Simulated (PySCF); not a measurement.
# C8H8FO (charge −1): what the fields show

```xyz
18

C    -2.5644   -0.6063    0.1469
C    -1.7902    0.6613   -0.3175
O    -2.1628    1.7603    0.3153
C    -0.2761    0.3583   -0.1979
C     0.3836   -0.6637   -0.8895
C     1.7558   -0.8810   -0.7392
C     2.4660   -0.0505    0.1192
F     3.8017   -0.2477    0.2694
C     1.8510    0.9789    0.8172
C     0.4786    1.1748    0.6479
H    -2.2949   -1.5282   -0.4036
H    -3.6414   -0.4172    0.0112
H    -2.3816   -0.7662    1.2236
H    -0.1851   -1.3043   -1.5728
H     2.2779   -1.6766   -1.2771
H     2.4497    1.6150    1.4751
H    -0.0898    1.9710    1.1434
H    -1.9517    0.6881   -1.4495
```

Geometry: PBE0-D3(BJ)/ma-def2-SVP.

The calculation used DFT single point, gas phase, functional wB97X in PySCF.

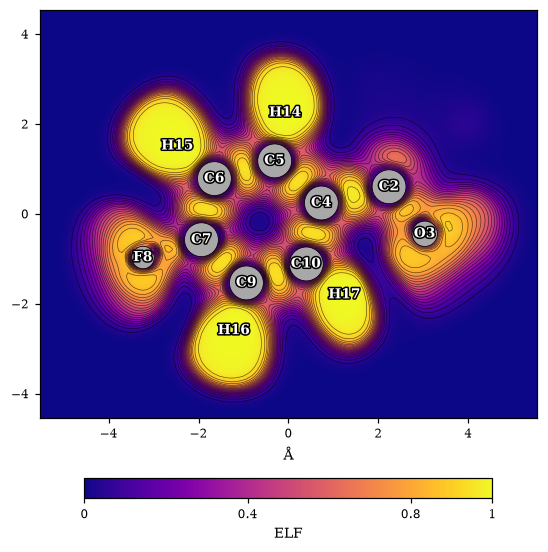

Figure 1. ELF on the plane of atoms C5, C4 and C10. Grey discs cover the atomic cores.

**Interpret the plot.**

Atoms in the plane: C, O, F and H.
C–O (1.32 Å): the ELF peaks at about 0.90 between the atoms: a shared but strongly polarised pair.
C–F (1.36 Å): the ELF peaks at about 0.85 between the atoms (a polar covalent bond).
C–C (1.39 Å): the ELF peaks at about 0.95 between the atoms: localised, covalent bonding.
C–H (1.09 Å): the ELF climbs to about 1 towards the hydrogen, as it does in any bond to H: an ordinary covalent bond to hydrogen.
C–C (1.55 Å): the ELF peaks at about 0.95 between the atoms (a covalent bond).
The ELF also peaks beside F8 and O3, away from the bonds: lone-pair regions.

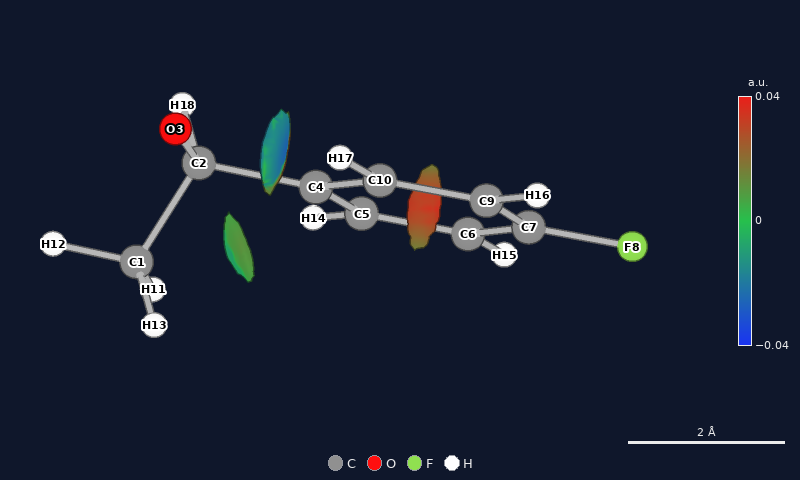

Figure 2. Non-covalent interaction (NCI) plot: the surface where the reduced density gradient is 0.6, for densities under 0.05 a.u., coloured by sign(λ₂)ρ; seen from one side.

**Which non-covalent interactions does the plot reveal?**

Between H11 and C1 on one side and C5 and H14 on the other: a weak contact, attractive (blue-green) on one side and crowded (olive to red) on the other; H17···O3 (2.2 Å): a weak contact, attractive (blue-green) on one side and crowded (olive to red) on the other; inside the ring or cage of C4, C5, C6, C7, C9 and C10: steric crowding (red).

Cost: the PySCF run behind this (18 atoms in its input) took 24 s (wall time) on one thread of Arm Neoverse V2, with a peak memory of 1 GiB. The host was shared with other jobs, which can slow a run.
